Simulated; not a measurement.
```sh
dft run in.yaml --threads 8 --pin off --events-out ev --progress --plain --max-ram 19148MiB
```

```yaml
crystal:
  periodic: [false, false, false]
  atoms:
    - {symbol: Si, position_ang: [-0.402428, 0.527056, -1.290154]}
    - {symbol: Cl, position_ang: [0.639531, -1.208426, -1.141232]}
    - {symbol: Cl, position_ang: [-0.566079, 1.053359, -3.243583]}
    - {symbol: Cl, position_ang: [0.569670, 1.990208, -0.273406]}
    - {symbol: H, position_ang: [-1.743498, 0.342885, -0.719249]}
basis:
  gaussian: {orbitals: def2-TZVPP}
hamiltonian: {xc: pbe0, dispersion: d4}
output: {orbitals: {seedname: orbitals}}
```

Describe the molecule in this file.

The molecule is Cl3HSi. This geometry has C3v symmetry. Coordination: 1 Si tetrahedral.

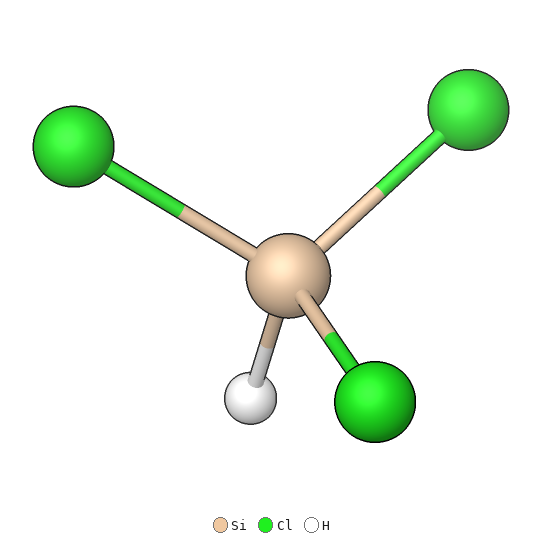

Timing: the PBE0-D4/def2-TZVPP run behind this (5 atoms in its input) needed 1.1 s on 8 threads of Intel Xeon at 2.6 GHz. The host was shared, so the time is rough. The program was a development build.
